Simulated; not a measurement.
# Electrostatic potential of Pt(111)-(2x2)-S, hcp site

A slab of Pt(111)-(2x2)-S, hcp site between vacuum on both sides (PBE, 12 × 12 k-points in the plane). The curve is the electrostatic potential energy of an electron, averaged over planes parallel to the surface; zero is the Fermi level.

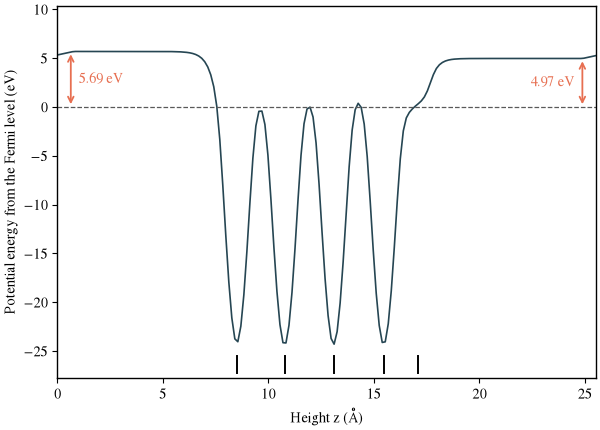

Away from the slab the potential is flat, and its height above the Fermi level is the work function: 4.97 eV on the upper face and 5.69 eV on the lower one. The difference of 0.72 eV is the step that the slab's dipole makes between its two sides. The kink at the cell's edge is the counter-step of the dipole correction. The ticks at the foot mark the five atomic layers, 8.6 Å from the first to the last. Near the atoms the curve depends on how their cores are smoothed; only its flat parts count here. With so few layers the work function can still change by about a tenth of an eV as the slab grows.

Unless a measurement is named, the values are calculated.

Cost of the run (SCF and DOS, PBE, Pt16S, 17 atoms, k-mesh 12×12×1, cutoff 420 eV): 1.9 min of wall time on 4 threads of Arm Neoverse V2, shared host.
